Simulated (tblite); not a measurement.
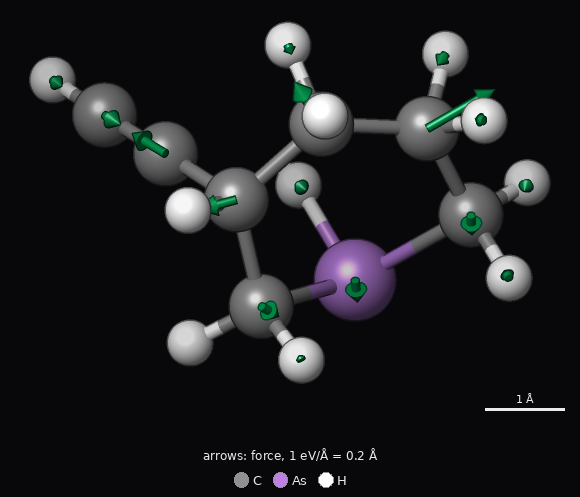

Starting geometry of C7H11As with the computed forces as green arrows. A ball-and-stick model, seen at a tilt.

Computed with tblite 0.8.0, GFN2-xTB geometry optimisation, gas phase. 

Q: Is this structure relaxed? If not, where do the atoms go?

A: It isn't relaxed: the largest force vector, on a C atom, is 5.05 eV/Å. The final displacements have little in common with the starting forces (cosine between the two patterns 0.10). Over 99 geometry steps the energy falls by 36.9 kcal/mol. The atom that moves furthest after the best rigid fit is an H atom (1.13 Å). Largest moves by element: H 1.13 Å, C 0.51 Å, As 0.43 Å. Among the contacts that change: As–H 1.592 → 1.506 Å, C–C 1.442 → 1.526 Å, C–C 1.469 → 1.536 Å, C–H 1.138 → 1.094 Å. Bond angles that change, for instance: C–C–C 126.0° → 113.3°, C–C–As 103.9° → 115.4°, C–As–H 105.4° → 94.4°. Among other motions, torsion angles change about C–C by about 65°, C–C by about 45°, C–C by about 35°.

Timing: the GFN2-xTB geometry optimisation behind this (19 atoms in its input) took 1.2 s on one thread of Arm Neoverse N1, with a peak memory of 0.18 GiB. The host was shared, so the time is rough.
